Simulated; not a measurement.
# C2H7BFOSb: rotation by 120° about the C3–B4 bond

How high is the barrier for the rotation by 120° about the C3–B4 bond? Relax the two ends, then run a nudged elastic band between them. SMILES of the start: FCCB[O][SbH2].

Method: RKS PBE0/def2-SVP.

## Step 1: The system as given

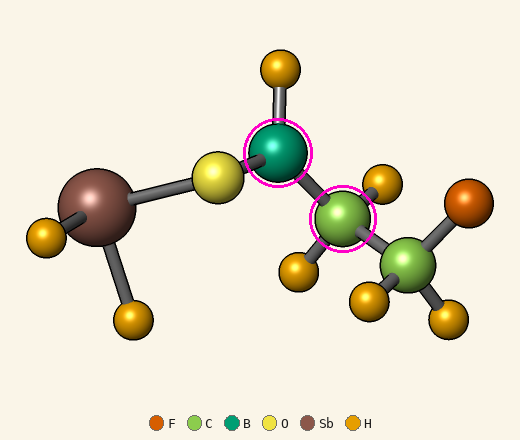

The starting structure, seen from a chosen angle (fluorine orange, carbon green, boron teal, oxygen yellow, antimony brown, hydrogen amber). Ringed: C3, B4.

Coordinates:

```xyz
13

F    -0.2710   -2.6084   -0.8225
C     0.6407   -1.5834   -0.6892
C     0.4004   -0.8135    0.6014
B    -0.8891   -0.0313    0.6220
O    -1.2588    0.9551   -0.4113
Sb   -0.6722    2.7396    0.4151
H     0.6317   -0.8881   -1.5547
H     1.6829   -2.0460   -0.6783
H     1.2556   -0.0590    0.7869
H     0.4636   -1.5227    1.4932
H    -1.7875   -0.3101    1.4600
H     0.9938    2.5072   -0.1488
H    -1.1697    3.6258   -1.0590
```

## Step 2: End point A

Contents of input.yaml:

```yaml
crystal:
  periodic: [false, false, false]
  atoms:
    - { symbol: F, position_ang: [-0.271, -2.6084, -0.8225] }
    - { symbol: C, position_ang: [0.6407, -1.5834, -0.6892] }
    - { symbol: C, position_ang: [0.4004, -0.8135, 0.6014] }
    - { symbol: B, position_ang: [-0.8891, -0.0313, 0.622] }
    - { symbol: O, position_ang: [-1.2588, 0.9551, -0.4113] }
    - { symbol: Sb, position_ang: [-0.6722, 2.7396, 0.4151] }
    - { symbol: H, position_ang: [0.6317, -0.8881, -1.5547] }
    - { symbol: H, position_ang: [1.6829, -2.046, -0.6783] }
    - { symbol: H, position_ang: [1.2556, -0.059, 0.7869] }
    - { symbol: H, position_ang: [0.4636, -1.5227, 1.4932] }
    - { symbol: H, position_ang: [-1.7875, -0.3101, 1.46] }
    - { symbol: H, position_ang: [0.9938, 2.5072, -0.1488] }
    - { symbol: H, position_ang: [-1.1697, 3.6258, -1.059] }
basis:
  gaussian: { orbitals: def2-SVP }
hamiltonian:
  xc: pbe0
relax:
  f_tol: 0.015
  max_steps: 40
```

The run is started by

```sh
> dft run input.yaml --threads 2 --pin off --max-ram 3072MiB --backend cpu --events-out ev --progress --plain --runs-dir out
```

What it wrote, cut to the lines that bear on the results:

```text
Warning: RAYON_NUM_THREADS=2 ignored (pool sized by the plan → 2); use --threads N
[...]
Functional definition: PBE0
[...]
1525 factors; integrals over basis functions are off by at most 4.0e-4 eV
[...]
mean field -14151.55988374 eV, -520.0602334555 hartree, gradient 4.6e-5 eV, S^2 0.000000; 0 other end points of the search recorded, 0 dependent functions left out
[...]
reference -14151.55991397 eV, -520.0602345667 hartree; 32, 32 occupied and 99, 99 virtual orbitals, 1525 factors
relax step   1: F+E_penalty+E_count = -14151.55988374 eV  Δ(F+E_penalty+E_count) = +0.000e0 eV  max|allowed force component| = 3.661e0 eV/Å  Δτ_max = 0.0000 Å  (29 SCF iters, accepted)
[...]
relax step  10: F+E_penalty+E_count = -14152.63882464 eV  Δ(F+E_penalty+E_count) = -2.270e-2 eV  max|allowed force component| = 3.618e-1 eV/Å  Δτ_max = 0.1965 Å  (30 SCF iters, accepted)
[...]
relax step  11: F+E_penalty+E_count = -14152.64383916 eV  Δ(F+E_penalty+E_count) = -5.015e-3 eV  max|allowed force component| = 5.178e-1 eV/Å  Δτ_max = 0.1748 Å  (29 SCF iters, accepted)
[...]
1525 factors; integrals over basis functions are off by at most 3.6e-4 eV
mean field -14152.67038093 eV, -520.1010434748 hartree, gradient 1.9e-5 eV, S^2 0.000000; 0 other end points of the search recorded, 0 dependent functions left out
[...]
reference -14152.67041198 eV, -520.1010446158 hartree; 32, 32 occupied and 99, 99 virtual orbitals, 1525 factors
```

## Step 3: The log goes on: end point A relaxed

The log, continued, cut to the lines that bear on the results:

```text
relax step  12: F+E_penalty+E_count = -14152.67038093 eV  Δ(F+E_penalty+E_count) = -2.654e-2 eV  max|allowed force component| = 1.982e-1 eV/Å  Δτ_max = 0.0526 Å  (31 SCF iters, accepted)
[...]
relax step  14: F+E_penalty+E_count = -14152.67920831 eV  Δ(F+E_penalty+E_count) = -8.209e-3 eV  max|allowed force component| = 5.878e-2 eV/Å  Δτ_max = 0.1049 Å  (30 SCF iters, accepted)
[...]
Atom 9 at    -0.071831    -2.035957     1.241286 Å, force    -0.000674     0.001128    -0.002078 eV/Å
Atom 10 at    -0.993048     0.361341     1.908013 Å, force     0.002670    -0.001345    -0.008527 eV/Å
Atom 11 at     0.113544     3.748966     0.134284 Å, force     0.002940    -0.002097    -0.000709 eV/Å
Atom 12 at    -1.320869     3.019998    -1.690866 Å, force    -0.001781     0.001195     0.000148 eV/Å
Dipole moment:     0.060959     0.500525     0.209545 e Å
```

Wall time 3.2 min (2 threads of Arm Neoverse N1, shared host); peak memory 0.39 GiB.

Relaxation path:

```tsv
step	energy from step 1 (eV)	largest force component (eV/Å)
1	0.0000	3.6614
2	-0.3480	3.0536
3	-0.5416	1.4366
4	-0.6539	0.5821
5	-0.7220	1.4237
6	-0.7896	1.2654
7	-0.8928	0.6639
8	-0.9936	0.4420
9	-1.0562	0.2936
10	-1.0789	0.3618
11	-1.0840	0.5178
12	-1.1105	0.1982
13	-1.1111	0.1915
14	-1.1193	0.0588
15	-1.1206	0.1360
16	-1.1218	0.0518
17	-1.1220	0.0275
18	-1.1221	0.0460
19	-1.1222	0.0277
20	-1.1223	0.0091
```

Step 1 is the start.

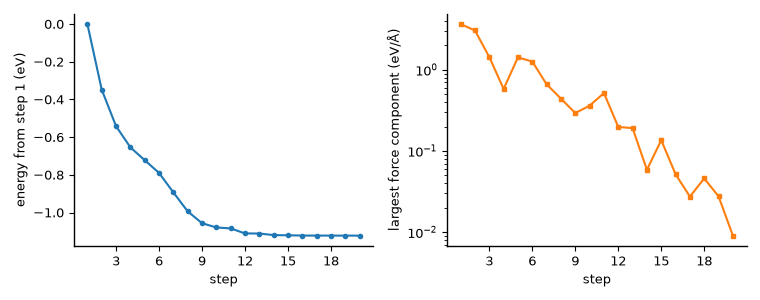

How energy and force went from step to step.

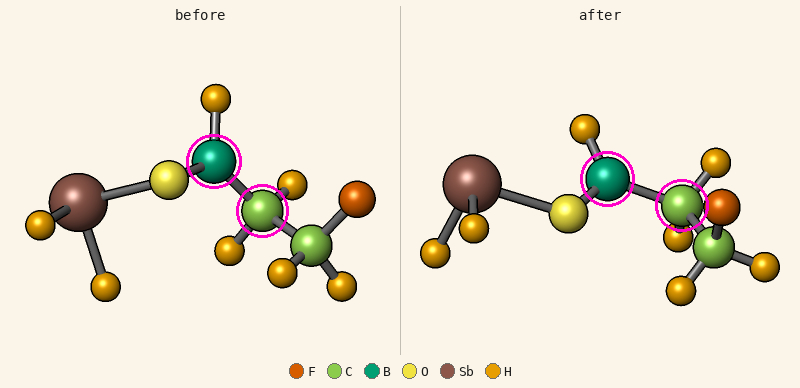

Before and after, at one scale.

After: Bond lengths: F1–C2 1.379 Å, C2–C3 1.510 Å, C3–B4 1.582 Å, B4–O5 1.345 Å, O5–Sb6 2.031 Å, C2–H7 1.103 Å, C2–H8 1.104 Å, C3–H9 1.108 Å, C3–H10 1.103 Å, B4–H11 1.225 Å, Sb6–H12 1.722 Å, Sb6–H13 1.718 Å. Angles (14 of 19 angles, heavy atoms first): F1–C2–C3 109.7°, C2–C3–B4 114.8°, C3–B4–O5 119.0°, B4–O5–Sb6 122.3°, F1–C2–H7 108.1°, F1–C2–H8 107.6°, C3–C2–H7 110.8°, C3–C2–H8 112.0°, C2–C3–H9 109.4°, C2–C3–H10 110.3°, B4–C3–H9 106.2°, B4–C3–H10 110.6°, C3–B4–H11 120.5°, O5–B4–H11 120.5°.

## Step 4: Relaxing end B

The second end starts from a geometry with the move made by hand.

Contents of input.yaml:

```yaml
crystal:
  periodic: [false, false, false]
  atoms:
    - { symbol: F, position_ang: [-0.271, -2.6084, -0.8225] }
    - { symbol: C, position_ang: [0.6407, -1.5834, -0.6892] }
    - { symbol: C, position_ang: [0.4004, -0.8135, 0.6014] }
    - { symbol: B, position_ang: [-0.8891, -0.0313, 0.622] }
    - { symbol: O, position_ang: [-1.27171, 0.8777, 1.71959] }
    - { symbol: Sb, position_ang: [-2.47315, -0.2948, 2.89996] }
    - { symbol: H, position_ang: [0.6317, -0.8881, -1.5547] }
    - { symbol: H, position_ang: [1.6829, -2.046, -0.6783] }
    - { symbol: H, position_ang: [1.2556, -0.059, 0.7869] }
    - { symbol: H, position_ang: [0.4636, -1.5227, 1.4932] }
    - { symbol: H, position_ang: [-1.63376, -0.00782, -0.39389] }
    - { symbol: H, position_ang: [-1.06474, -0.98847, 3.72626] }
    - { symbol: H, position_ang: [-2.66083, 1.03205, 4.08742] }
basis:
  gaussian: { orbitals: def2-SVP }
hamiltonian:
  xc: pbe0
relax:
  f_tol: 0.015
  max_steps: 40
```

The run is started by

```sh
> dft run input.yaml --threads 2 --pin off --max-ram 3072MiB --backend cpu --events-out ev --progress --plain --runs-dir out
```

What it wrote, cut to the lines that bear on the results:

```text
Warning: RAYON_NUM_THREADS=2 ignored (pool sized by the plan → 2); use --threads N
[...]
[... 1 set-up line as earlier in the session ...]
[...]
1524 factors; integrals over basis functions are off by at most 4.0e-4 eV
[...]
mean field -14151.63970566 eV, -520.0631668569 hartree, gradient 5.8e-5 eV, S^2 0.000000; 0 other end points of the search recorded, 0 dependent functions left out
[...]
reference -14151.63973577 eV, -520.0631679637 hartree; 32, 32 occupied and 99, 99 virtual orbitals, 1524 factors
[...]
relax step  12: F+E_penalty+E_count = -14152.67946074 eV  Δ(F+E_penalty+E_count) = -3.814e-3 eV  max|allowed force component| = 4.844e-1 eV/Å  Δτ_max = 0.2000 Å  (30 SCF iters, accepted)
[...]
1524 factors; integrals over basis functions are off by at most 4.4e-4 eV
[...]
mean field -14152.67205419 eV, -520.1011049656 hartree, gradient 1.9e-5 eV, S^2 0.000000; 0 other end points of the search recorded, 0 dependent functions left out
[...]
reference -14152.67208602 eV, -520.1011061356 hartree; 32, 32 occupied and 99, 99 virtual orbitals, 1524 factors
```

## Step 5: The log goes on: end point B relaxed

Output, continued:

```text
relax step  13: F+E_penalty+E_count = -14152.67205419 eV  Δ(F+E_penalty+E_count) = +7.407e-3 eV  max|allowed force component| = 6.552e-1 eV/Å  Δτ_max = 0.0646 Å  (30 SCF iters, rejected (line search))
these checks for a lower state are left out or cut short: starts, cluster_reference, orbital_swaps, neighbouring_geometries, increment
1524 factors; integrals over basis functions are off by at most 4.4e-4 eV
mean field -14152.69442804 eV, -520.1019271896 hartree, gradient 1.8e-5 eV, S^2 0.000000; 0 other end points of the search recorded, 0 dependent functions left out
the calculation of the forces begins
reference -14152.69445991 eV, -520.1019283607 hartree; 32, 32 occupied and 99, 99 virtual orbitals, 1524 factors
relax step  14: F+E_penalty+E_count = -14152.69442804 eV  Δ(F+E_penalty+E_count) = -1.497e-2 eV  max|allowed force component| = 7.240e-2 eV/Å  Δτ_max = 0.0313 Å  (31 SCF iters, accepted)
these checks for a lower state are left out or cut short: starts, cluster_reference, orbital_swaps, neighbouring_geometries, increment
1524 factors; integrals over basis functions are off by at most 4.4e-4 eV
mean field -14152.69541333 eV, -520.1019633983 hartree, gradient 1.9e-5 eV, S^2 0.000000; 0 other end points of the search recorded, 0 dependent functions left out
the calculation of the forces begins
reference -14152.69544521 eV, -520.1019645701 hartree; 32, 32 occupied and 99, 99 virtual orbitals, 1524 factors
relax step  15: F+E_penalty+E_count = -14152.69541333 eV  Δ(F+E_penalty+E_count) = -9.853e-4 eV  max|allowed force component| = 4.267e-2 eV/Å  Δτ_max = 0.0229 Å  (32 SCF iters, accepted)
these checks for a lower state are left out or cut short: starts, cluster_reference, orbital_swaps, neighbouring_geometries, increment
1524 factors; integrals over basis functions are off by at most 4.4e-4 eV
mean field -14152.69617316 eV, -520.1019913217 hartree, gradient 1.8e-5 eV, S^2 0.000000; 0 other end points of the search recorded, 0 dependent functions left out
the calculation of the forces begins
reference -14152.69620508 eV, -520.1019924947 hartree; 32, 32 occupied and 99, 99 virtual orbitals, 1524 factors
relax step  16: F+E_penalty+E_count = -14152.69617316 eV  Δ(F+E_penalty+E_count) = -7.598e-4 eV  max|allowed force component| = 1.816e-2 eV/Å  Δτ_max = 0.0539 Å  (31 SCF iters, accepted)
these checks for a lower state are left out or cut short: starts, cluster_reference, orbital_swaps, neighbouring_geometries, increment
1524 factors; integrals over basis functions are off by at most 4.3e-4 eV
mean field evaluation 128: about -14152.6962 eV, gradient 5.9e-4 eV
mean field -14152.69619798 eV, -520.1019922337 hartree, gradient 1.9e-5 eV, S^2 0.000000; 0 other end points of the search recorded, 0 dependent functions left out
the calculation of the forces begins
reference -14152.69622993 eV, -520.1019934079 hartree; 32, 32 occupied and 99, 99 virtual orbitals, 1524 factors
relax step  17: F+E_penalty+E_count = -14152.69619798 eV  Δ(F+E_penalty+E_count) = -2.482e-5 eV  max|allowed force component| = 2.188e-2 eV/Å  Δτ_max = 0.0187 Å  (32 SCF iters, accepted)
these checks for a lower state are left out or cut short: starts, cluster_reference, orbital_swaps, neighbouring_geometries, increment
1524 factors; integrals over basis functions are off by at most 4.4e-4 eV
mean field -14152.69646295 eV, -520.1020019710 hartree, gradient 8.8e-6 eV, S^2 0.000000; 0 other end points of the search recorded, 0 dependent functions left out
the calculation of the forces begins
reference -14152.69649488 eV, -520.1020031445 hartree; 32, 32 occupied and 99, 99 virtual orbitals, 1524 factors
relax step  18: F+E_penalty+E_count = -14152.69646295 eV  Δ(F+E_penalty+E_count) = -2.650e-4 eV  max|allowed force component| = 3.228e-2 eV/Å  Δτ_max = 0.0100 Å  (25 SCF iters, accepted)
these checks for a lower state are left out or cut short: starts, cluster_reference, orbital_swaps, neighbouring_geometries, increment
1524 factors; integrals over basis functions are off by at most 4.3e-4 eV
mean field -14152.69647264 eV, -520.1020023274 hartree, gradient 2.0e-5 eV, S^2 0.000000; 0 other end points of the search recorded, 0 dependent functions left out
the calculation of the forces begins
reference -14152.69650458 eV, -520.1020035013 hartree; 32, 32 occupied and 99, 99 virtual orbitals, 1524 factors
relax step  19: F+E_penalty+E_count = -14152.69647264 eV  Δ(F+E_penalty+E_count) = -9.696e-6 eV  max|allowed force component| = 3.098e-2 eV/Å  Δτ_max = 0.0090 Å  (24 SCF iters, accepted)
these checks for a lower state are left out or cut short: starts, cluster_reference, orbital_swaps, neighbouring_geometries, increment
1524 factors; integrals over basis functions are off by at most 4.3e-4 eV
mean field -14152.69654270 eV, -520.1020049020 hartree, gradient 1.2e-5 eV, S^2 0.000000; 0 other end points of the search recorded, 0 dependent functions left out
the calculation of the forces begins
reference -14152.69657465 eV, -520.1020060761 hartree; 32, 32 occupied and 99, 99 virtual orbitals, 1524 factors
relax step  20: F+E_penalty+E_count = -14152.69654270 eV  Δ(F+E_penalty+E_count) = -7.006e-5 eV  max|allowed force component| = 1.313e-2 eV/Å  Δτ_max = 0.0044 Å  (25 SCF iters, accepted)
1524 factors; integrals over basis functions are off by at most 4.3e-4 eV
mean field evaluation 160: about -14152.6965 eV, gradient 9.5e-3 eV
mean field -14152.69654270 eV, -520.1020049020 hartree, gradient 1.2e-5 eV, S^2 0.000000; 1 other end points of the search recorded, 0 dependent functions left out
the calculation of the forces begins
reference -14152.69657465 eV, -520.1020060761 hartree; 32, 32 occupied and 99, 99 virtual orbitals, 1524 factors
Total energy: -14152.69657465 eV, -520.1020060761 hartree
Atom 0 at    -0.076158    -2.663252    -0.654628 Å, force    -0.003137     0.000443     0.005365 eV/Å
Atom 1 at     0.707517    -1.542877    -0.847975 Å, force     0.007351     0.008674    -0.002690 eV/Å
Atom 2 at     0.731938    -0.713801     0.415031 Å, force    -0.000021    -0.000903    -0.002364 eV/Å
Atom 3 at    -0.719900    -0.328776     0.906351 Å, force    -0.013127    -0.007083     0.000581 eV/Å
Atom 4 at    -1.014467    -0.371711     2.217315 Å, force     0.000395     0.003321     0.000332 eV/Å
Atom 5 at    -2.854653     0.116906     2.925581 Å, force     0.001994     0.002236     0.000827 eV/Å
Atom 6 at     0.277058    -0.969681    -1.688226 Å, force     0.000434    -0.001702    -0.000115 eV/Å
Atom 7 at     1.714288    -1.884329    -1.145339 Å, force    -0.000414    -0.002548    -0.001538 eV/Å
Atom 8 at     1.270785     0.230280     0.205840 Å, force     0.001175    -0.001593    -0.001829 eV/Å
Atom 9 at     1.290710    -1.227828     1.213860 Å, force     0.000414     0.000107    -0.000867 eV/Å
Atom 10 at    -1.559409     0.031450     0.089483 Å, force     0.006523     0.001140     0.004695 eV/Å
Atom 11 at    -2.718243    -0.986473     4.236224 Å, force     0.000336    -0.003769    -0.001666 eV/Å
Atom 12 at    -2.238857     1.376353     3.924624 Å, force    -0.001922     0.001676    -0.000730 eV/Å
Dipole moment:    -0.218125     0.413800     0.176168 e Å
```

Wall time 3.1 min (2 threads of Arm Neoverse N1, shared host); peak memory 0.39 GiB.

The steps of the relaxation:

```tsv
step	energy from step 1 (eV)	largest force component (eV/Å)
1	0.0000	3.4277
2	-0.3440	2.1924
3	-0.5295	1.2511
4	-0.6175	0.4482
5	-0.6713	0.8466
6	-0.7353	0.2812
7	-0.7917	0.2553
8	-0.8531	0.3975
9	-0.9241	0.3986
10	-1.0029	0.3233
11	-1.0359	0.5263
12	-1.0398	0.4844
13x	-1.0323	0.6552
14	-1.0547	0.0724
15	-1.0557	0.0427
16	-1.0565	0.0182
17	-1.0565	0.0219
18	-1.0568	0.0323
19	-1.0568	0.0310
20	-1.0568	0.0131
```

Step 1 is the start. 1 step was tried and not accepted (marked x).

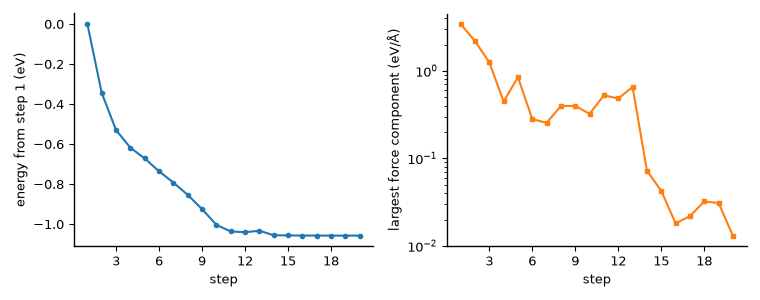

How energy and force went from step to step.

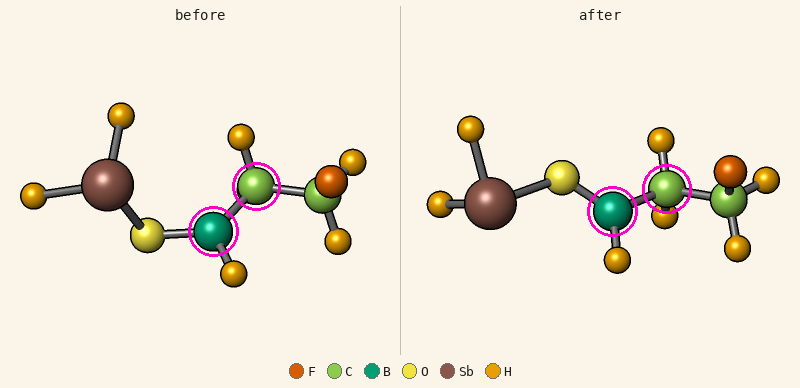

Before and after, at one scale.

After: Bond lengths: F1–C2 1.381 Å, C2–C3 1.511 Å, C3–B4 1.580 Å, B4–O5 1.344 Å, O5–Sb6 2.031 Å, C2–H7 1.104 Å, C2–H8 1.104 Å, C3–H9 1.107 Å, C3–H10 1.102 Å, B4–H11 1.225 Å, Sb6–H12 1.719 Å, Sb6–H13 1.721 Å. Angles (14 of 19 angles, heavy atoms first): F1–C2–C3 109.7°, C2–C3–B4 112.3°, C3–B4–O5 119.8°, B4–O5–Sb6 122.1°, F1–C2–H7 107.8°, F1–C2–H8 107.7°, C3–C2–H7 110.9°, C3–C2–H8 112.3°, C2–C3–H9 108.5°, C2–C3–H10 111.0°, B4–C3–H9 107.3°, B4–C3–H10 110.7°, C3–B4–H11 119.6°, O5–B4–H11 120.6°.

(Continued in part 2 of 4.)
